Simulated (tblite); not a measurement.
```xyz
5
charge 0, multiplicity 1
C    -2.4341   -0.2166   -0.7387
C    -1.2208   -0.1076   -0.3608
C     0.0023    0.0019    0.0202
C     1.2248    0.1101    0.4032
C     2.4364    0.2151    0.7878
```

Work out the structure from the coordinates.

It has 5 atoms: 5 carbon (C₅). This geometry has D∞h symmetry. All atoms lie on one line. Coordination: 3 C linear.

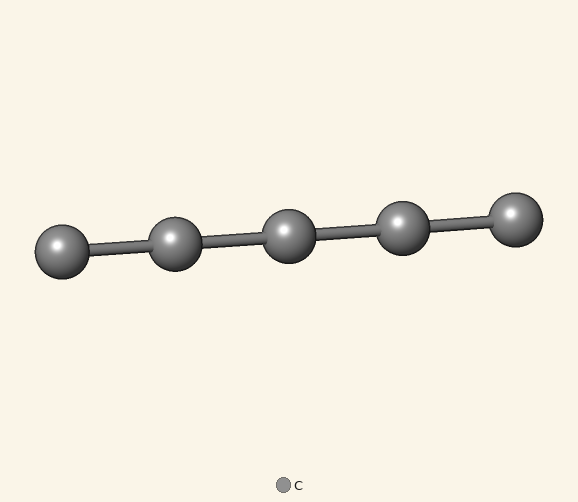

Source: calculation with tblite.

The GFN2-xTB harmonic vibrations run behind this (5 atoms in its input) took 0.04 s (wall time) on one thread of AMD EPYC 9R45, with a peak memory of 0.18 GiB. The host was shared, so the time is rough.
